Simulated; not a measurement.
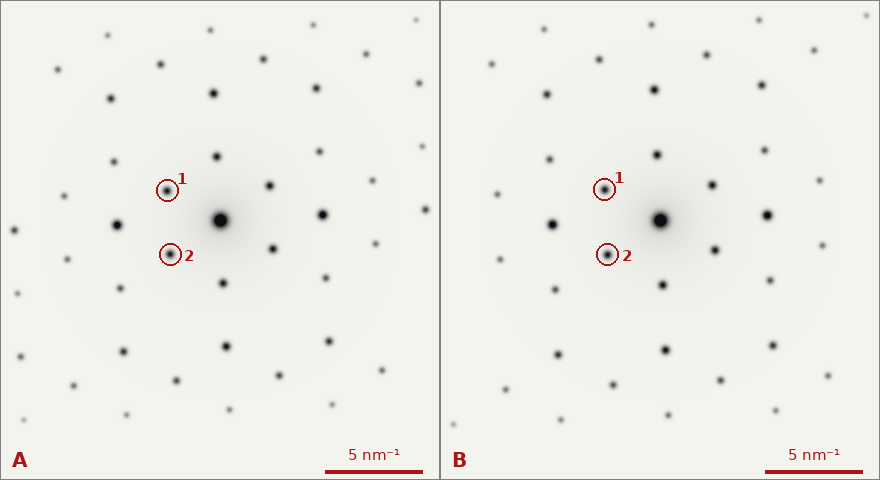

Kinematic electron diffraction patterns (120 kV, B = 0.5 Å², same scale) along [010] of the run's own cell, for the start and the end of one relaxation of SnAs2 with DFT PBE, scalar-relativistic, plane waves, PAW. k mesh 12×12×12. The start is a generated model structure, and the relaxation ends in the nearest stationary point of its symmetry, not necessarily the ground state. Spot 1 is -1 0 0 and spot 2 is 0 0 1 in both.

Start structure:

```yaml
crystal:
  lattice:
    - [1.87556, 1.08285, 5.86252]
    - [-1.87556, 1.08285, 5.86252]
    - [0.00000, -2.16571, 5.86252]
  atoms:
    - { symbol: Sn, position: [0.99820, 0.99820, 0.99820] }
    - { symbol: As, position: [0.20995, 0.20995, 0.20995] }
    - { symbol: As, position: [0.45855, 0.45855, 0.45855] }
```

Question: Which pattern belongs to the start structure, and which to the relaxed one?

Answer: A is the start: its cell gives d(1) = 3.195 Å, d(2) = 3.195 Å and an angle of 63.2°. B is the relaxed structure, with d(1) = 3.070 Å (-3.9 %), d(2) = 3.070 Å (-3.9 %) and 62.4°.

Question: What did the relaxation do to the structure and the energy?

Answer: The volume changed by +1.9 % to 24.27 Å³ an atom; with the mean shift removed, the atoms moved by up to 0.09 Å relative to the cell; the space group stayed R3m (No. 160); the free energy fell by 9.2 meV an atom. Relaxed cell: a = 6.844 Å, b = 6.844 Å, c = 6.844 Å, α = 30.41°, β = 30.41°, γ = 30.41°.

The PBE cell relaxation behind this (3 atoms in its input) took 8.4 min of wall time on one thread of Arm Neoverse V1, with a peak memory of 0.55 GiB. The command was `dft run input.yaml --threads 1 --pin off --max-ram 2560MiB --backend cpu --events-out ev --progress --plain --runs-dir out`. The host was shared, so the time is rough. The program was a development build.
